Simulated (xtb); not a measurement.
**C3H9SeSi− (SMILES C[SiH2]CC[Se-]): GFN2-xTB**

What is the vertical ionisation energy of C3H9SeSi− at GFN2-xTB? 

The results are computed with xtb 6.7.1.

5 further runs of the same task are left out: 5 set aside as unsound or not needed.

## Step 1: Starting point

The species is C3H9SeSi− (14 atoms), meant as a singlet with charge -1. As SMILES, `C[SiH2]CC[Se-]`. Geometry: a GFN2-xTB relaxation, a rough one for these elements and not checked as a minimum. This is one conformer, not always the lowest.

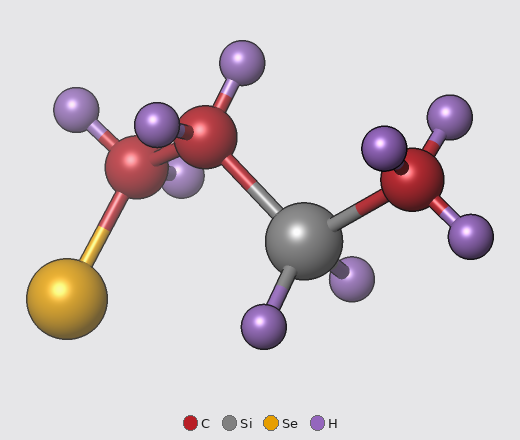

Viewed from a chosen angle; carbon red, silicon grey, selenium amber, hydrogen purple.

## Step 2: Energy and gradient at GFN2-xTB

Input file input.xyz:

```xyz
14
C3H9SeSi
C     -1.64311     0.92856     1.29362
Si    -0.41726     0.78891    -0.16513
C      0.68518    -0.72296     0.14948
C      1.35785    -1.19296    -1.12318
Se     2.39567     0.21509    -1.99188
H     -2.29825     1.78105     1.14844
H     -1.12948     1.06729     2.23960
H     -2.26879     0.04610     1.38500
H      0.30982     2.05322    -0.23020
H     -1.23548     0.59576    -1.37305
H      1.45971    -0.45808     0.87397
H      0.11772    -1.56013     0.57736
H      0.61691    -1.52434    -1.85389
H      2.04950    -2.01752    -0.93016
```

Launch:

```sh
xtb --chrg -1 --gfn 2 --grad --json -- input.xyz > run.log
```

What it wrote:

```text
* xtb version 6.7.1
[...]
          :  # basis functions                  41          :
[...]
          :  # electrons                        32          :
[...]
          :  Hamiltonian                  GFN2-xTB          :
[...]
          :  net charge                         -1          :
          :  unpaired electrons                  0          :
[...]
   *** convergence criteria satisfied after 13 iterations ***
[...]
         ::                     SUMMARY                     ::
         :::::::::::::::::::::::::::::::::::::::::::::::::::::
         :: total energy             -16.148501175375 Eh    ::
         :: gradient norm              0.000207011899 Eh/a0 ::
         :: HOMO-LUMO gap              3.766067353558 eV    ::
         ::.................................................::
         :: SCC energy               -16.327420360556 Eh    ::
         :: -> isotropic ES            0.125871333623 Eh    ::
         :: -> anisotropic ES          0.004493708946 Eh    ::
         :: -> anisotropic XC          0.004009484877 Eh    ::
         :: -> dispersion             -0.010101506378 Eh    ::
         :: repulsion energy           0.178919185180 Eh    ::
         :: add. restraining           0.000000000000 Eh    ::
         :: total charge              -1.000000000000 e     ::
         :::::::::::::::::::::::::::::::::::::::::::::::::::::
[...]
        16        2.0000           -0.1856109              -5.0507 (HOMO)
        17                         -0.0472104              -1.2847 (LUMO)
[...]
     #   Z          covCN         q      C6AA      α(0)
     1   6 C        3.648    -0.199    24.805     7.156
     2  14 Si       3.624     0.470    98.538    19.048
     3   6 C        3.730    -0.123    22.957     6.840
     4   6 C        3.814     0.103    18.877     6.184
     5  34 Se       1.018    -1.059   264.374    28.493
     6   1 H        0.925    -0.016     3.349     2.862
     7   1 H        0.925    -0.003     3.113     2.759
     8   1 H        0.925    -0.005     3.149     2.775
     9   1 H        0.919    -0.054     4.186     3.200
    10   1 H        0.916    -0.087     5.140     3.546
    11   1 H        0.924     0.017     2.780     2.608
    12   1 H        0.923    -0.018     3.383     2.876
    13   1 H        0.925    -0.017     3.361     2.867
    14   1 H        0.924    -0.010     3.230     2.811
[...]
molecular dipole:
                 x           y           z       tot (Debye)
 q only:       -4.182      -0.390       3.370
   full:       -4.500      -1.068       3.919      15.407
molecular quadrupole (traceless):
[...]
          | TOTAL ENERGY              -16.148501175375 Eh   |
          | GRADIENT NORM               0.000207011899 Eh/α |
          | HOMO-LUMO GAP               3.766067353558 eV   |
           -------------------------------------------------
[...]
```

Standard error:

```text
normal termination of xtb
```

It took 0.054 s on 1 thread of Intel Xeon Platinum 8259CL at 2.50GHz (Skylake/Cascade Lake), shared host.

## Step 3: Doublet neutral C3H9SeSi, same level

Input file input.inp:

```
$chrg 0
$spin 1
$end
```

Input file start.xyz:

```xyz
14

C     -1.64311000     0.92856000     1.29362000
Si    -0.41726000     0.78891000    -0.16513000
C      0.68518000    -0.72296000     0.14948000
C      1.35785000    -1.19296000    -1.12318000
Se     2.39567000     0.21509000    -1.99188000
H     -2.29825000     1.78105000     1.14844000
H     -1.12948000     1.06729000     2.23960000
H     -2.26879000     0.04610000     1.38500000
H      0.30982000     2.05322000    -0.23020000
H     -1.23548000     0.59576000    -1.37305000
H      1.45971000    -0.45808000     0.87397000
H      0.11772000    -1.56013000     0.57736000
H      0.61691000    -1.52434000    -1.85389000
H      2.04950000    -2.01752000    -0.93016000
```

Launch:

```sh
xtb start.xyz --grad --json --input input.inp --gfn2 | tee xtb.out
```

What it wrote, cut to the lines that bear on the results:

```text
* xtb version 6.7.1
[...]
          :  # basis functions                  41          :
[...]
          :  # electrons                        31          :
[...]
          :  Hamiltonian                  GFN2-xTB          :
[...]
          :  net charge                          0          :
          :  unpaired electrons                  1          :
[...]
   *** convergence criteria satisfied after 15 iterations ***
[...]
         ::                     SUMMARY                     ::
         :::::::::::::::::::::::::::::::::::::::::::::::::::::
         :: total energy             -15.876348843520 Eh    ::
         :: gradient norm              0.019873340935 Eh/a0 ::
         :: HOMO-LUMO gap              4.810418605726 eV    ::
         ::.................................................::
         :: SCC energy               -16.055268028701 Eh    ::
         :: -> isotropic ES            0.017707577601 Eh    ::
         :: -> anisotropic ES          0.003713729975 Eh    ::
         :: -> anisotropic XC          0.005158449233 Eh    ::
         :: -> dispersion             -0.009447308905 Eh    ::
         :: repulsion energy           0.178919185180 Eh    ::
         :: add. restraining           0.000000000000 Eh    ::
         :: total charge               0.000000000000 e     ::
         :::::::::::::::::::::::::::::::::::::::::::::::::::::
[...]
        16        1.4491           -0.3723186             -10.1313 (HOMO)
        17                         -0.1955389              -5.3209 (LUMO)
[...]
molecular dipole:
                 x           y           z       tot (Debye)
 q only:       -0.441      -0.126       0.243
   full:       -0.537      -0.632       0.590       2.586
molecular quadrupole (traceless):
[...]
          | TOTAL ENERGY              -15.876348843520 Eh   |
          | GRADIENT NORM               0.019873340935 Eh/α |
          | HOMO-LUMO GAP               4.810418605726 eV   |
           -------------------------------------------------
[...]
```

Standard error:

```text
normal termination of xtb
```

It took 0.063 s on 1 thread of Intel Xeon Platinum 8259CL at 2.50GHz (Skylake/Cascade Lake), shared host.

## Step 4: Summary of results

Level: GFN2-xTB.

```
                                                quantity          value
                         singlet C3H9SeSi−: total energy   -16.14850 Eh
                          singlet C3H9SeSi−: HOMO energy       -5.05 eV
                          singlet C3H9SeSi−: LUMO energy       -1.28 eV
                        singlet C3H9SeSi−: HOMO–LUMO gap        3.77 eV
                    singlet C3H9SeSi−: dispersion energy  -26.52 kJ/mol
             singlet C3H9SeSi−: largest force on an atom     0.005 eV/Å
       singlet C3H9SeSi−: mean polarisability (D4 model)     94.0 bohr³
                  doublet neutral C3H9SeSi: total energy   -15.87635 Eh
                 doublet neutral C3H9SeSi: dipole moment         2.59 D
   doublet neutral C3H9SeSi: HOMO energy (partly filled)      -10.13 eV
                   doublet neutral C3H9SeSi: LUMO energy       -5.32 eV
             doublet neutral C3H9SeSi: dispersion energy  -24.80 kJ/mol
      doublet neutral C3H9SeSi: largest force on an atom     0.897 eV/Å
doublet neutral C3H9SeSi: mean polarisability (D4 model)     90.7 bohr³
     vertical detachment energy (to the doublet neutral)       7.406 eV
```

**Reading.** The vertical ionisation energy comes to 7.41 eV (171 kcal/mol). xTB total energies overstate such differences by several eV unless an empirical shift is taken off; none is applied here. Mulliken charges (singlet C3H9SeSi−) run from -1.06 on Se5 to +0.47 on Si2.
